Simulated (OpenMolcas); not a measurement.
**HS− (hydrosulfide): a chain of runs**

Wanted: a series of 9 runs (HF/3-21G, CASSCF(8,5)/3-21G, CASPT2(8,5)/3-21G, CASPT2[IPEA 0](8,5)/3-21G, SC-NEVPT2(8,5)/3-21G, PC-NEVPT2(8,5)/3-21G, MC-PDFT[tPBE](8,5)/3-21G, MRCI(8,5)/3-21G, and more) of HS− (hydrosulfide). 

The results are computed with OpenMolcas 26.06.

**1. The molecule**

HS−: 2 atoms, total charge -1, spin state singlet. As SMILES, `[SH-]`. The S1–H2 distance was set to 3.365 Å, away from the relaxed value.

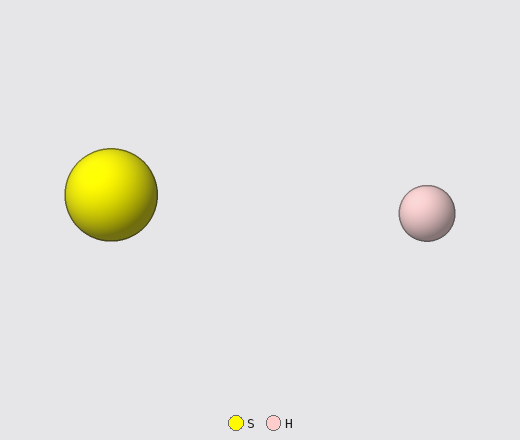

Viewed from a chosen angle; sulfur yellow, hydrogen pink.

**2. A single-point energy at HF/3-21G (run 1)**

Contents of step1.inp:

```
* HS Hartree-Fock

&GATEWAY
 BasLib=$CurrDir
 Coord
 2
 angstrom
 S        2.298785      -0.751595       1.181992
 H       -0.574700       0.187900      -0.295500
 Basis=3-21G
 Group=NoSym

&SEWARD

&SCF
 Charge=-1
 PrOrbitals=1 1
```

The basis set 3-21G is read from a file made from the Basis Set Exchange's data (not shown).

Command:

```
$ export MOLCAS_MEM=1860
$ pymolcas step1.inp > step1.log
```

What it wrote:

```text
--- Start Module: gateway ---
[...]
--- Stop Module: gateway /rc=_RC_ALL_IS_WELL_ ---
--- Start Module: seward ---
[...]
      Basis functions           15
--- Stop Module: seward /rc=_RC_ALL_IS_WELL_ ---
--- Start Module: scf ---
[...]
       Convergence after  13 Iterations
[...]
::    Total SCF energy                               -395.9546957268
[...]
      Total spin, S                                     0.0000000000
[...]
      Total electronic charge=   18.000000
      Total            charge=   -1.000000
[...]
      Dipole Moment (debye):
      Origin of the operator (angstrom)=    2.2110   -0.7229    1.1368
                   X=  5.7737E+00               Y= -1.8877E+00               Z=  2.9687E+00           Total=  6.7611E+00
      Center of Charge (angstrom)
[...]
--- Stop Module: scf /rc=_RC_ALL_IS_WELL_ ---
[...]
```

It took 1.4 s on 1 thread of Arm Neoverse V2, shared host; peak memory 0.37 GiB.

**3. The energy at CASSCF(8,5)/3-21G (run 2)**

Contents of step2.input:

```
&GATEWAY
 BasLib=$CurrDir
 Coord
 2
 angstrom
 S        2.298785      -0.751595       1.181992
 H       -0.574700       0.187900      -0.295500
 Basis=3-21G
 Group=NoSym

&SEWARD

&RASSCF
 FileOrb=$CurrDir/step1.ScfOrb
 Spin=1
 Nactel=8 0 0
 Inactive=5
 Ras2=5
 OrbListing=Nothing
```

The basis set 3-21G is read from a file made from the Basis Set Exchange's data (not shown).

Command:

```
$ export MOLCAS_MEM=1860
$ pymolcas step2.input > step2.log
```

What it wrote:

```text
--- Start Module: gateway ---
[...]
--- Stop Module: gateway /rc=_RC_ALL_IS_WELL_ ---
--- Start Module: seward ---
[...]
      Basis functions           15
--- Stop Module: seward /rc=_RC_ALL_IS_WELL_ ---
--- Start Module: rasscf ---
[...]
      Number of active orbitals                  5
[...]
      Spin quantum number                      0.0
[...]
      Active orbitals                            5
[...]
      Number of CSFs                            15
[...]
      Number of root(s) required                 1
[...]
      Convergence after  7 iterations
[...]
      printout of CI-coefficients larger than  0.05 for root  1
      energy=    -396.064315
      conf/sym  11111     Coeff  Weight
             1  22220  -0.79748 0.63597
             4  22202   0.60309 0.36372
      Natural orbitals and occupation numbers for root  1
      sym 1:   1.999773   1.999803   1.999803   1.272561   0.728060
      ************************************************************************************************************************
      *                                                    Final results                                                     *
[...]
::    RASSCF root number  1 Total energy:   -396.06431512
[...]
      Total electronic charge=   18.000000
      Total            charge=   -1.000000
[...]
      Dipole Moment (debye):
      Origin of the operator (angstrom)=    2.2110   -0.7229    1.1368
                   X= -1.4776E-01               Y=  4.8309E-02               Z= -7.5973E-02           Total=  1.7303E-01
      Center of Charge (angstrom)
[...]
--- Stop Module: rasscf /rc=_RC_ALL_IS_WELL_ ---
[...]
```

It took 1.4 s on 1 thread of Arm Neoverse V2, shared host; peak memory 0.37 GiB.

Runs 3 to 6 aren't shown in full; the table further down has their settings and results.

**4. The energy at MC-PDFT[tPBE](8,5)/3-21G (run 7)**

Contents of step7.input:

```
* HS MC-PDFT

&GATEWAY
 BASLIB=$CurrDir
 COORD
 2
 angstrom
 S        2.298785      -0.751595       1.181992
 H       -0.574700       0.187900      -0.295500
 BASIS=3-21G
 GROUP=NoSym

&SEWARD

&RASSCF
 FILEORB=$CurrDir/step2.RasOrb
 SPIN=1
 NACTEL=8 0 0
 INACTIVE=5
 RAS2=5
 ORBLISTING=Nothing

&MCPDFT
 KSDFT=T:PBE
```

The basis set 3-21G is read from a file made from the Basis Set Exchange's data (not shown).

Command:

```
$ export MOLCAS_MEM=1860
$ pymolcas step7.input > step7.log
```

What it wrote:

```text
--- Start Module: gateway ---
[...]
--- Stop Module: gateway /rc=_RC_ALL_IS_WELL_ ---
[...]
      Basis functions           15
[...]
--- Start Module: rasscf ---
[...]
      Number of active orbitals                  5
[...]
      Spin quantum number                      0.0
[...]
      Active orbitals                            5
[...]
      Number of CSFs                            15
[...]
      Number of root(s) required                 1
[...]
      Convergence after  4 iterations
[...]
      printout of CI-coefficients larger than  0.05 for root  1
      energy=    -396.064315
      conf/sym  11111     Coeff  Weight
             1  22220  -0.79748 0.63597
             4  22202   0.60309 0.36372
      Natural orbitals and occupation numbers for root  1
      sym 1:   1.999773   1.999803   1.999803   1.272561   0.728060
      ************************************************************************************************************************
      *                                                    Final results                                                     *
[...]
::    RASSCF root number  1 Total energy:   -396.06431512
[...]
      Total electronic charge=   18.000000
      Total            charge=   -1.000000
[...]
      Dipole Moment (debye):
      Origin of the operator (angstrom)=    2.2110   -0.7229    1.1368
                   X= -1.4776E-01               Y=  4.8310E-02               Z= -7.5975E-02           Total=  1.7303E-01
      Center of Charge (angstrom)
[...]
--- Stop Module: rasscf /rc=_RC_ALL_IS_WELL_ ---
--- Start Module: mcpdft ---
[...]
::    MCPDFT root number  1 Total energy:   -396.50686774
--- Stop Module: mcpdft /rc=_RC_ALL_IS_WELL_ ---
[...]
```

Wall time 1.6 s (1 thread of Arm Neoverse V2, shared host); peak memory 0.37 GiB.

Run 8 isn't shown in full; the table further down has it.

**5. A single-point energy at MRACPF(8,5)/3-21G (run 9)**

Contents of step9.input:

```
* HS MR-ACPF
>>> EXPORT MOLCAS_PRINT=2

&GATEWAY
 BasLib=$CurrDir
 Coord
 2
 angstrom
 S        2.298785      -0.751595       1.181992
 H       -0.574700       0.187900      -0.295500
 Basis=3-21G
 Group=NoSym

&SEWARD

&RASSCF
 FileOrb=$CurrDir/step2.RasOrb
 Spin=1
 Nactel=8 0 0
 Inactive=5
 Ras2=5
 OrbListing=Nothing

&MOTRA
 LumOrb
 Frozen=5

&GUGA
 Electrons=8
 Spin=1
 Inactive=0
 Active=5
 CIAll=1

&MRCI
 ACPF
```

The basis set 3-21G is read from a file made from the Basis Set Exchange's data (not shown).

Command:

```
$ export MOLCAS_MEM=1860
$ pymolcas step9.input > step9.log
```

What it wrote:

```text
--- Start Module: gateway ---
[...]
--- Stop Module: gateway /rc=_RC_ALL_IS_WELL_ ---
[...]
      Basis functions           15
[...]
      Number of active orbitals                  5
[...]
      Spin quantum number                      0.0
[...]
      Active orbitals                            5
[...]
      Number of CSFs                            15
[...]
      Number of root(s) required                 1
[...]
      Convergence after  4 iterations
[...]
      printout of CI-coefficients larger than  0.05 for root  1
      energy=    -396.064315
      conf/sym  11111     Coeff  Weight
             1  22220  -0.79748 0.63597
             4  22202   0.60309 0.36372
      Natural orbitals and occupation numbers for root  1
      sym 1:   1.999773   1.999803   1.999803   1.272561   0.728060
      ************************************************************************************************************************
      *                                                    Final results                                                     *
[...]
::    RASSCF root number  1 Total energy:   -396.06431512
[...]
      Dipole Moment (debye):
      Origin of the operator (angstrom)=    2.2110   -0.7229    1.1368
                   X= -1.4776E-01               Y=  4.8310E-02               Z= -7.5975E-02           Total=  1.7303E-01
      Center of Charge (angstrom)
[...]
--- Start Module: guga ---
[...]
--- Stop Module: guga /rc=_RC_ALL_IS_WELL_ ---
--- Start Module: mrci ---
[...]
       USE THE DEFAULT ACPF G-VALUE GFAC=  0.25000000000000000
[...]
    MR ACPF CALCULATION.
[...]
            REFERENCE CI ENERGY:  -396.06431512
[...]
        ACPF CORRELATION ENERGY:    -0.03899824
                    ACPF ENERGY:  -396.10331336
[...]
      Total electronic charge=   18.000000
      Total            charge=   -1.000000
[...]
  ACPF State   1     Total energy:   -396.10331336
[...]
```

Run time: 1.6 s. Hardware: 1 thread of Arm Neoverse V2, shared host; peak memory 0.36 GiB.

**6. All runs side by side**

```
run                      level   active rule  inactive  energy (Eh)  wall time
  1                   HF/3-21G             –         –  -395.954696      1.4 s
  2          CASSCF(8,5)/3-21G  full valence         5  -396.064315      1.4 s
  3          CASPT2(8,5)/3-21G  full valence         5  -396.096902      1.5 s
  4  CASPT2[IPEA 0](8,5)/3-21G  full valence         5  -396.097508      1.5 s
  5       SC-NEVPT2(8,5)/3-21G  full valence         5  -396.091286      1.5 s
  6       PC-NEVPT2(8,5)/3-21G  full valence         5  -396.091463      1.5 s
  7   MC-PDFT[tPBE](8,5)/3-21G  full valence         5  -396.506868      1.6 s
  8            MRCI(8,5)/3-21G  full valence         5  -396.102718      1.6 s
  9          MRACPF(8,5)/3-21G  full valence         5  -396.103313      1.6 s
```

**7. What came out**

| quantity | value |
| --- | --- |
| run 9, MRACPF(8,5)/3-21G: total energy | -396.10331 Eh |

**Reading.** Below the HF energy at the same shape and in the same basis (3-21G): CASSCF(8,5) -109.6 mEh; CASPT2(8,5) -142.2 mEh; CASPT2[IPEA 0](8,5) -142.8 mEh; SC-NEVPT2(8,5) -136.6 mEh; PC-NEVPT2(8,5) -136.8 mEh; MRCI(8,5) -148.0 mEh. Active-space methods hold only the correlation inside their space unless a perturbation or CI step follows. All runs together took 14 s, the longest 1.6 s.
